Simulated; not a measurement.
## Electronic structure of C₂H₁₁AlFNSi (SMILES [CH3][Al-]([CH3])([F])[NH2+][SiH3]) in real space

Input

```
crystal:
  periodic: [false, false, false]
  atoms:
    - {symbol: C, position_ang: [-0.577299, -0.615572, 2.158375]}
    - {symbol: Al, position_ang: [0.750689, -0.341202, 0.737911]}
    - {symbol: C, position_ang: [0.905062, -1.624920, -0.742180]}
    - {symbol: F, position_ang: [2.213656, 0.344001, 1.225774]}
    - {symbol: N, position_ang: [0.073382, 1.409589, -0.146890]}
    - {symbol: Si, position_ang: [-0.858953, 1.233793, -1.656200]}
    - {symbol: H, position_ang: [-0.614931, 0.215735, 2.871217]}
    - {symbol: H, position_ang: [-0.354157, -1.513915, 2.743559]}
    - {symbol: H, position_ang: [-1.589094, -0.752724, 1.759062]}
    - {symbol: H, position_ang: [1.311600, -2.569247, -0.362611]}
    - {symbol: H, position_ang: [1.583646, -1.293226, -1.534583]}
    - {symbol: H, position_ang: [-0.053885, -1.874369, -1.209954]}
    - {symbol: H, position_ang: [-0.449456, 1.885098, 0.583893]}
    - {symbol: H, position_ang: [0.939282, 1.930533, -0.268479]}
    - {symbol: H, position_ang: [-1.446398, 2.542351, -2.039602]}
    - {symbol: H, position_ang: [0.082442, 0.767067, -2.693388]}
    - {symbol: H, position_ang: [-1.934687, 0.256706, -1.385805]}
basis:
  gaussian: {orbitals: def2-TZVPP}
hamiltonian: {xc: pbe0, dispersion: d4}
output: {orbitals: {seedname: orbitals}}
```

Command:

```sh
dft run in.yaml --threads 4 --pin off --events-out ev --progress --plain --max-ram 11315MiB
```

Geometry: PBE0-D4/def2-TZVP.

Computed with RKS PBE0-D4/def2-TZVPP.

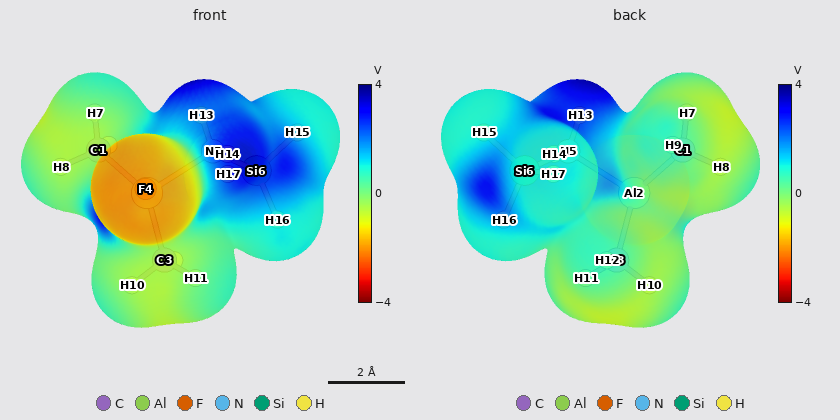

Figure 1. The molecular electrostatic potential painted on the density surface at 0.004 e/bohr³, seen from the front and from behind; the colour scale runs from red (negative) to blue (positive).

**Describe the electrostatic potential map.**

The most negative region (about −2.1 V) lies over F4, the most positive (about +3.5 V) over H13 and H14.

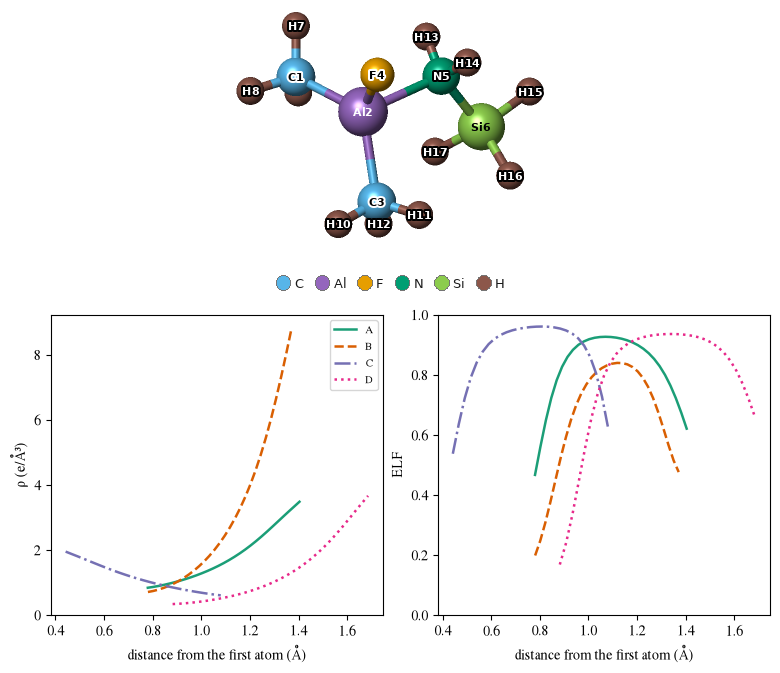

Figure 2. Electron density and ELF along straight lines between neighbouring atoms. The curves leave out the atomic cores. The structure is drawn too.

**Which curve belongs to which contact (Al–F, Al–N, C–Al and Si–N)? The first atom named is at distance zero.**

Curve A: Si–N (1.78 Å): ρ is about 1 e/Å³ halfway; the ELF peaks at about 0.95 between the atoms (a shared but strongly polarised pair). Curve B: Al–F (1.69 Å): the density is about 0.83 e/Å³ at the midpoint; the ELF peaks at about 0.85 in the valence shell of F, 0.6 Å from its nucleus, and is about 0.40 at the midpoint. Curve C: C–Al (1.96 Å): the density is about 0.71 e/Å³ at the midpoint; the ELF peaks at about 0.95 between the atoms, as expected for a shared but strongly polarised pair. Curve D: Al–N (2.08 Å): ρ is about 0.46 e/Å³ halfway; the ELF peaks at about 0.95 in the valence shell of N, 0.7 Å from its nucleus, and is about 0.75 at the midpoint.

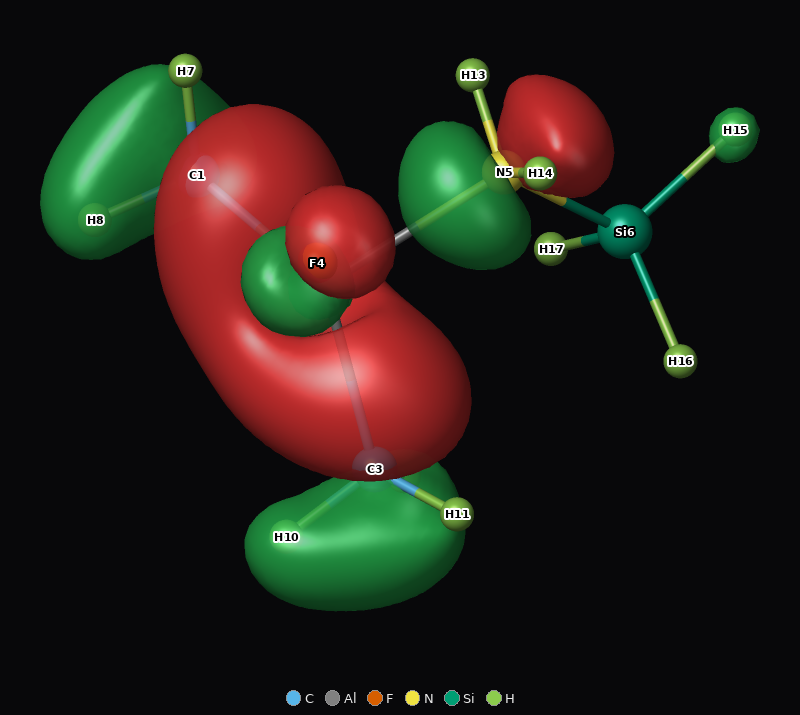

Figure 3. The HOMO−1 at ±0.1 Å⁻³ᐟ² (green and red are the two phases), seen across its widest extent.

**What is the character of this orbital?**

By Hirshfeld shares it lies mainly on C3 (about 25 %), C1 (about 20 %), Al2 (about 20 %), N5 (about 10 %) and F4 (about 5 %). Its energy is −8.29 eV.

Run time: the PBE0-D4/def2-TZVPP single point behind this (17 atoms in its input) needed 2.5 s of wall time on 4 threads of AMD EPYC 9R45. The host was shared with other jobs. The program was a development build.
